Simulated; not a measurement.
Run report: Sc3AlN4, single-point calculation

The run: single-point calculation of Sc3AlN4 (P-43m, 8 atoms in the cell). Method and program: DFT, PBE, plane waves, PAW, spin-polarised.

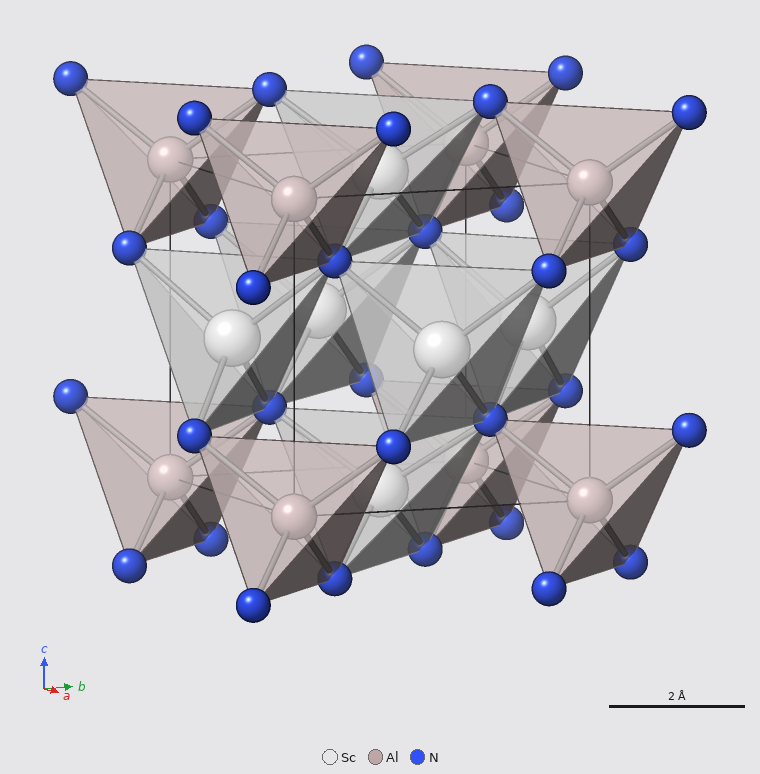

**Figure 1.** The input geometry (polyhedral view of the cell of the calculation, seen slightly off an axis; polyhedra are completed across the faces of the cell).

**Key numbers**

| quantity | value |
| --- | --- |
| outcome | converged |
| space group (tolerance 0.01 Å) | P-43m (215) |
| electrons treated | 56 |
| free energy | −8492.7101 eV |
| Fermi energy | 7.995 eV |
| gap on the k-point mesh | 2.45 eV |
| net moment of the cell | 0.00 μB |
| integrated absolute moment | 0.00 μB |
| pressure | −0.01 GPa |
| largest force (length of the vector) | 0.002 eV/Å |
| hardware | 4 threads of AMD EPYC (Zen 5), 64 GiB of memory available, shared host |
| wall time | 2.9 s (CPU time 11 s) |
| peak memory | 0.57 GiB |

**Remarks**

Settings chosen away from the usual ones: basis.ecutwfc set to 450 eV (from 420); magnetization set to {"spin_polarized": true}. The program warns: spin is on but no starting moments are given.

**Input**
```yaml
crystal:
  lattice:
    - [4.7691441667, 0.0, 0.0]
    - [0.0, 4.7691441667, 0.0]
    - [0.0, 0.0, 4.7691441667]
  atoms:
    - { symbol: Sc, position: [0.5, 0.5, 0.0] }
    - { symbol: Sc, position: [0.5, 0.0, 0.5] }
    - { symbol: Sc, position: [0.0, 0.5, 0.5] }
    - { symbol: Al, position: [0.0, 0.0, 0.0] }
    - { symbol: "N", position: [0.7629407808, 0.7629407808, 0.2370592192] }
    - { symbol: "N", position: [0.7629407808, 0.2370592192, 0.7629407808] }
    - { symbol: "N", position: [0.2370592192, 0.7629407808, 0.7629407808] }
    - { symbol: "N", position: [0.2370592192, 0.2370592192, 0.2370592192] }
basis:
  ecutwfc: "450 eV"
kpoints:
  mp_grid: { grid: [6, 6, 6] }
hamiltonian:
  xc: pbe
scf:
  occupations: { method: fixed }
output:
  forces: true
  eigenvalues: true
  stress: true
magnetization:
  spin_polarized: true
```

Run as:
```bash
dft run input.yaml --threads 4 --pin off --max-ram 12288MiB --backend cpu --events-out ev --progress --plain --runs-dir out
```

**The program's output**
```
Engine: dft, x86_64-unknown-linux-gnu
Pseudopotentials: kind: paw
Pseudopotential: Sc, paw, valence charge 11, recommended cutoff 420 eV (normal), Sc.paw
Pseudopotential: Al, paw, valence charge 3, recommended cutoff 420 eV (normal), Al.paw
Pseudopotential: N, paw, valence charge 5, recommended cutoff 420 eV (normal), N.paw
Functional definition: PBE
  parameter kappa = 0.804
  parameter beta = 0.06672455060314922
  exchange = pbe_x(kappa = kappa, mu = beta*pi^2/3)
  correlation = pbe_c(beta = beta)
Crystal: 8 atoms, lattice volume = 108.473 Å³
Basis set: ecut = 450 eV, 2373 PW (Γ), exchange–correlation on 72×72×72 points (8 copies of the dense FFT grid, shifted against one another)
Bands: 36, of which v1, the nominal top of the filled ones, is band 28 counted from 1 (27 counted from 0)
Symmetry: 24 space group operations
Space group: P-43m (ITA 215), of the structure as read, at distance tolerance 4.8e-5 Å
k-points: 20 of 216 (time reversal used)
Non-local potential: Sc, projectors of the file, l = 0: 3, l = 1: 2, l = 2: 3, l = 3: 1
Non-local potential: Al, projectors of the file, l = 0: 2, l = 1: 2, l = 2: 1
Non-local potential: N, projectors of the file, l = 0: 2, l = 1: 2, l = 2: 1
PAW form: soft (Blöchl's): semilocal exchange-correlation on the pseudo side does not see the compensation charge
PAW one-centre angular grid: Sc, 590 points (default); XC on 64 Gauss nodes
PAW one-centre angular grid: Al, 110 points (default); XC on 64 Gauss nodes
PAW one-centre angular grid: N, 110 points (default); XC on 64 Gauss nodes
Initial density: superposition of atomic densities (chi_scale 0.1, normalization cell, long waves kept (reshape's long-wave potential 0.02 eV rms))
Initial wavefunctions: pseudopotential atomic-orbital guess
Functional: x = pbe(κ = 0.804, μ = 0.2195149727645171), c = pbe(β = 0.06672455060314922)
SCF iter   1: F=—  HF=-8496.030420 eV  |F-HF|=—  |Δ(HF+E_count)|=         —  Δρ=4.42e-2 (↑4.42e-2 ↓4.42e-2)  dr2=1.26e1  dr2_m=0.00e0  M=0.000 μB ∫|m|=0.000 μB  β_m=0.30  ethr=3.10e-3  ⟨swp⟩=4.0  Hψ=2558  notcnv=0  defer=84
preconditioner: auto → Resta (q_TF=auto, 2.444 Å⁻¹)  ε∞=6.2  [insulator: Δε(μ)=3.540 eV  Ē_g=8.872 eV  n_scr=26 (ndim 8)  ℏωp=20.2 eV  f_vac=0.000  ε∞_Penn≈6.2]
spin=Collinear: Resta preconditioning applied to the charge; magnetization (m = ρ↑ − ρ↓) channel mixes plain (no charge-response kernel on spin).
SCF iter   2: F=—  HF=-8493.734701 eV  |F-HF|=—  |Δ(HF+E_count)|=    2.30e0  Δρ=2.40e-2 (↑2.40e-2 ↓2.40e-2)  dr2=3.93e0  dr2_m=0.00e0  M=0.000 μB ∫|m|=0.000 μB  β_m=0.44  ethr=3.10e-3  ⟨swp⟩=2.0  Hψ=1280  notcnv=0  defer=80
SCF iter   3: F=—  HF=-8492.815786 eV  |F-HF|=—  |Δ(HF+E_count)|=   9.19e-1  Δρ=1.15e-2 (↑1.15e-2 ↓1.15e-2)  dr2=7.21e-1  dr2_m=0.00e0  M=0.000 μB ∫|m|=0.000 μB  β_m=0.59  ethr=3.10e-3  ⟨swp⟩=2.5  Hψ=1081  notcnv=0  defer=84
SCF iter   4: F=—  HF=-8492.697725 eV  |F-HF|=—  |Δ(HF+E_count)|=   1.18e-1  Δρ=3.02e-3 (↑3.02e-3 ↓3.02e-3)  dr2=3.38e-2  dr2_m=0.00e0  M=0.000 μB ∫|m|=0.000 μB  β_m=0.76  ethr=1.29e-3  ⟨swp⟩=2.0  Hψ=1177  notcnv=0  defer=105
SCF iter   5: F=—  HF=-8492.708543 eV  |F-HF|=—  |Δ(HF+E_count)|=   1.08e-2  Δρ=6.25e-4 (↑6.25e-4 ↓6.25e-4)  dr2=2.00e-3  dr2_m=0.00e0  M=0.000 μB ∫|m|=0.000 μB  β_m=0.88  ethr=6.03e-5  ⟨swp⟩=2.0  Hψ=915  notcnv=0  defer=112
SCF iter   6: F=—  HF=-8492.710033 eV  |F-HF|=—  |Δ(HF+E_count)|=   1.49e-3  Δρ=1.26e-4 (↑1.26e-4 ↓1.26e-4)  dr2=8.70e-5  dr2_m=0.00e0  M=0.000 μB ∫|m|=0.000 μB  β_m=0.94  ethr=3.58e-6  ⟨swp⟩=2.2  Hψ=1015  notcnv=0  defer=112
SCF iter   7: F=—  HF=-8492.710070 eV  |F-HF|=—  |Δ(HF+E_count)|=   3.74e-5  Δρ=2.58e-5 (↑2.58e-5 ↓2.58e-5)  dr2=2.06e-6  dr2_m=0.00e0  M=0.000 μB ∫|m|=0.000 μB  β_m=0.97  ethr=1.55e-7  ⟨swp⟩=2.0  Hψ=1044  notcnv=0  defer=100
SCF iter   8: F=—  HF=-8492.710072 eV  |F-HF|=—  |Δ(HF+E_count)|=   1.64e-6  Δρ=5.56e-6 (↑5.56e-6 ↓5.56e-6)  dr2=1.61e-7  dr2_m=0.00e0  M=0.000 μB ∫|m|=0.000 μB  β_m=0.98  ethr=3.68e-9  ⟨swp⟩=2.5  Hψ=1079  notcnv=0  defer=104
SCF iter   9: F=-8492.710072 eV  HF=-8492.710072 eV  |F-HF|=2.80e-9  |Δ(HF+E_count)|=   1.28e-7  Δρ=1.40e-6 (↑1.40e-6 ↓1.40e-6)  dr2=1.19e-8  dr2_m=0.00e0  M=0.000 μB ∫|m|=0.000 μB  ethr=1.79e-10  ⟨swp⟩=10.3  Hψ=3150  notcnv=0
SCF 1 converged in 9 iterations: F = -8492.710072 eV  dr2 = 1.19e-8
  greatest PAW one-centre occupation: 0.998 electrons in one spin orbital (limit 2), on the Sc atom at site 0 (counted from 0), in its partial waves of l = 0
```

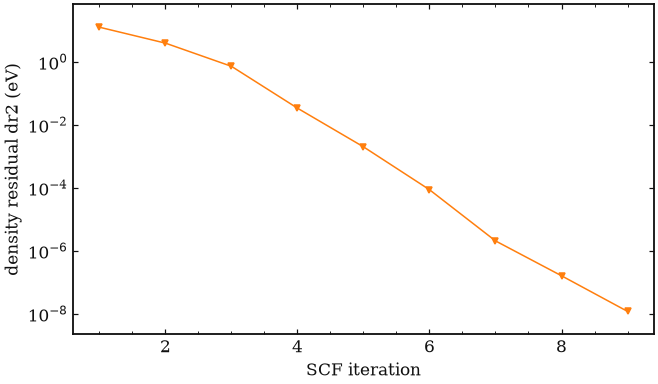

**Figure 2.** Convergence of the self-consistent field: density residual dr2 against the SCF iteration. The residual falls at every step.

```
SCF converged after 9 iterations
Magnetization: 0.0000 μB (28.0000 up, 28.0000 down)
Absolute magnetization: 0.0000 μB (∫|ρ↑−ρ↓|)
Spin contamination: 0.0000 ħ² per cell (⟨S²⟩ above its minimum at these occupations)
Per-site moments (μB) at R_I (Å): [(0.0, 0.8675486076581822), (0.0, 0.8675486076581822), (0.0, 0.8675486076581822), (0.0, 0.8077591399130523), (0.0, 0.8077591399130523), (0.0, 0.8077591399130523), (0.0, 0.8077591399130523), (0.0, 0.8077591399130524)]
Free energy (F): -8492.710072 eV
Harris-Foulkes:  -8492.710072 eV  (|F-HF|=2.80e-9)
Internal energy: -8492.710072 eV  (E = F + TS)
E sigma→0 (E₀):  -8492.710072 eV
Fermi energy:    7.995071 eV
--- Per-component energies (eV) ---
  E_band       = -434.545149
  E_kinetic    = 1338.404105
  E_local      = -3447.065661  (includes V_loc(G=0)·N_el)
  E_nonlocal   = 434.087585
  E_hartree    = 1197.431589
  E_xc         = -599.295532
  E_vxc        = -730.088094  (∫ρ·V_xc dr)
  E_paw        = -3840.633212  (= ΣΔE_a)
  E_vpaw       = -424.747166  (= ΣTr[D̂ρ^β])
  E_aug_tail   = 0.000303  (compensation charges beyond the density's cutoff)
  E_ewald      = -3575.639250
  E_smearing   = -0.000000  (= −TS)
  E_closure    = -0.000000  (closes the sum)
  Σ components = -8492.710072   (vs F -8492.710072, Δ=0.00e0)
--- Forces (eV/Å), atoms counted from 1 ---
  atom   1  Sc    -0.00000000    -0.00000000     0.00000000
  atom   2  Sc    -0.00000000    -0.00000000     0.00000000
  atom   3  Sc    -0.00000000     0.00000000    -0.00000000
  atom   4  Al    -0.00000000    -0.00000000     0.00000000
  atom   5  N      0.00100052     0.00100052    -0.00100052
  atom   6  N      0.00100052    -0.00100052     0.00100052
  atom   7  N     -0.00100052     0.00100052     0.00100052
  atom   8  N     -0.00100052    -0.00100052    -0.00100052
  max |Σ_I F_I| component: 1.05e-16 eV/Å
--- Stress (GPa, compression-positive) ---
       -0.005482       0.000000       0.000000
        0.000000      -0.005482      -0.000000
       -0.000000       0.000000      -0.005482
  P = ⅓ Tr σ = -0.0055 GPa (-0.055 kbar)
--- Band table (eV; the first three rows and the last of 40) ---
  k-point 0 ↑: bands = ["-39.2319", "-39.1815", "-39.1815", "-18.1225", "-18.1225", "-18.1225", "-17.8628", "-17.8628", "-17.8628", "-17.8143", "-17.8143", "-17.8143", "-4.9516", "-3.4086", "-3.4086", "-3.4086", "3.7223", "5.2895", "5.2895", "6.4865", "6.4865", "6.4865", "6.8523", "6.8523", "6.8523", "7.9951", "7.9951", "7.9951", "10.4464", "10.7861", "10.7861", "10.7861", "12.6110", "12.8572", "12.8572", "13.7998"]
  k-point 1 ↑: bands = ["-39.2289", "-39.1844", "-39.1815", "-18.1125", "-18.1125", "-18.1044", "-17.8679", "-17.8679", "-17.8638", "-17.8365", "-17.8195", "-17.8195", "-4.8567", "-3.5055", "-3.4119", "-3.4119", "3.8227", "5.2335", "5.4377", "6.3595", "6.3949", "6.3949", "6.7015", "6.9869", "6.9869", "7.8283", "7.9437", "7.9437", "10.7149", "10.7576", "10.7576", "10.9201", "12.6893", "12.8470", "12.8673", "13.5162"]
  k-point 2 ↑: bands = ["-39.2212", "-39.1921", "-39.1814", "-18.0897", "-18.0897", "-18.0541", "-17.8947", "-17.8836", "-17.8836", "-17.8658", "-17.8272", "-17.8272", "-4.6049", "-3.7620", "-3.4183", "-3.4183", "4.0615", "5.1721", "5.8296", "5.9583", "6.2800", "6.2800", "6.5036", "7.2283", "7.2283", "7.3934", "7.7969", "7.7969", "10.7128", "10.7128", "10.9522", "11.5960", "12.3371", "12.7771", "13.2497", "13.5083"]
  k-point 19 ↓: bands = ["-39.1980", "-39.1980", "-39.1980", "-18.2437", "-18.0371", "-18.0371", "-18.0371", "-17.8729", "-17.8729", "-17.7761", "-17.7761", "-17.7761", "-4.1734", "-3.6578", "-3.6578", "-3.6578", "4.1256", "4.9425", "4.9425", "4.9425", "7.1249", "7.1249", "7.1635", "7.1635", "7.1635", "7.1858", "7.1858", "7.1858", "11.8660", "12.8403", "12.8403", "12.8403", "13.2167", "13.2167", "13.2167", "13.3364"]
```
